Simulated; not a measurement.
# The band structure of ZrS₂

A single layer of ZrS₂ with a hexagonal cell, 2.9 Å from its lowest to its highest nuclei; a = 3.611 Å in the plane. The plot shows bands calculated with the HSE06 functional (a plane-wave cutoff of 420 eV and 6 × 6 × 1 k-points). Dots are the computed points. Zero is the top of the valence band.

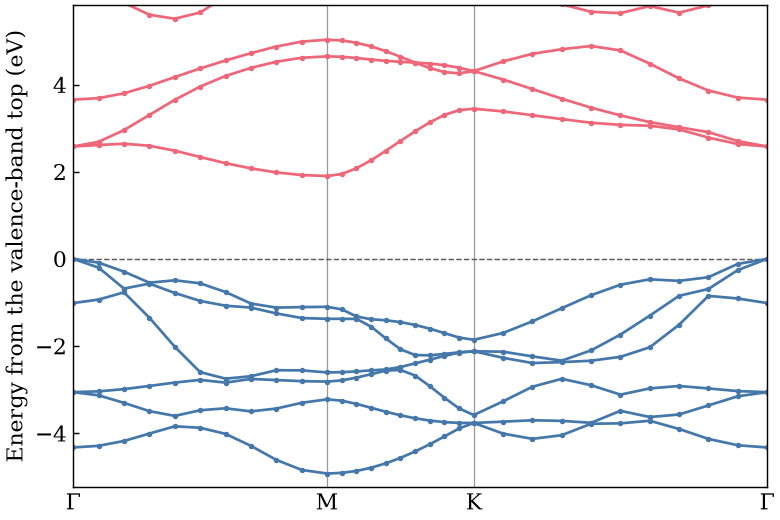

**Where on the path is the highest filled state?** At Γ.

**Where does the lowest empty state lie?** At M.

**Is the gap on this path direct, and how large is it?** Indirect, 1.90 eV; the smallest vertical gap is 2.58 eV.

The run (SCF and bands, HSE06, ZrS2, 3 atoms, k-mesh 6×6×1, cutoff 420 eV) took 88 s on 12 threads of Intel Xeon 6975P-C (Granite Rapids), shared host.
